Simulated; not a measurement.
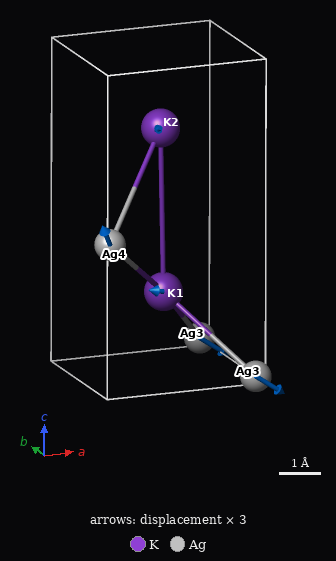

This is a relaxation of solid KAg (a generated structure, set up in P1) (coarse preliminary run). The starting structure is drawn; blue arrows show the displacements (the part carried along by the change of the cell is left out), magnified 3 times.

The picture is a ball-and-stick view of the cell of the calculation, seen slightly off an axis.

Level of theory: DFT PBE, scalar-relativistic, plane waves, PAW.

Input file:
```yaml
crystal:
  lattice:
    - [4.1705633881, 0.0065685595, 0.0347659392]
    - [0.0065685595, 4.1290012047, -0.0125422954]
    - [0.0693484928, -0.025018432, 8.2928364562]
  atoms:
    - { symbol: K, position: [0.5335586432, 0.5029869207, 0.2462870183] }
    - { symbol: K, position: [0.505599562, 0.4822108159, 0.7553091398] }
    - { symbol: Ag, position: [-0.0629908444, -0.0065912369, 0.0243236382] }
    - { symbol: Ag, position: [0.0238326393, 0.0213935002, 0.4740802037] }
basis:
  ecutwfc: 420
kpoints:
  mp_grid: { grid: [6, 6, 4] }
hamiltonian:
  xc: pbe
scf:
  occupations: { method: gaussian, width: 0.2 }
  lower_state_search: "off"
output:
  forces: true
  stress: true
  eigenvalues: true
relax:
  adjacent_minimum: "off"
  f_tol: 0.025
  max_steps: 60
  cell: { stress_tol: 0.25 }
```

Launched with:
```bash
dft run input.yaml --threads 1 --pin off --max-ram 2048MiB --backend cpu --events-out ev --progress --plain --runs-dir out
```

Atoms of which element are displaced furthest, and by how much?

Silver: up to 0.32 Å, against 0.14 Å for potassium.

Describe the change and its energy.

After 3 accepted moves (4 points after the start) the energy has fallen by 25.8 meV per atom. Largest force component: 0.37 eV/Å at the start, 0.0081 eV/Å at the end. The pressure goes from 0.15 to 0.02 GPa. At 1 point the geometry stayed and the basis and grid were re-selected for the new cell (energy shift of 0.1 meV per atom at most each time). Ag3 moves most relative to the cell: 0.32 Å along [3 0 −1]. By element the largest moves are Ag 0.32 Å, K 0.14 Å. The volume changes by −1.7 %, with a 4.171 → 4.150 Å (−0.5 %), b 4.129 → 4.142 Å (+0.3 %), c 8.293 → 8.167 Å (−1.5 %), α 90.3° → 90.0°, β 89.0° → 89.9°, γ 89.8° → 90.0°. Near-neighbour distances that change, for instance: K1–Ag3 3.207 → 3.564 Å, K1–Ag3 (another image) 3.236 → 3.562 Å, K2–Ag4 3.872 → 3.579 Å, K2–Ag3 3.846 → 3.576 Å. The space group, which depends on the tolerance, stays P1 (No. 1).

Cost: the PBE cell relaxation behind this (4 atoms in its input) needed 3.1 min on one thread of Arm Neoverse V1, with a peak memory of 0.53 GiB. The host was shared with other jobs. The program was a development build.
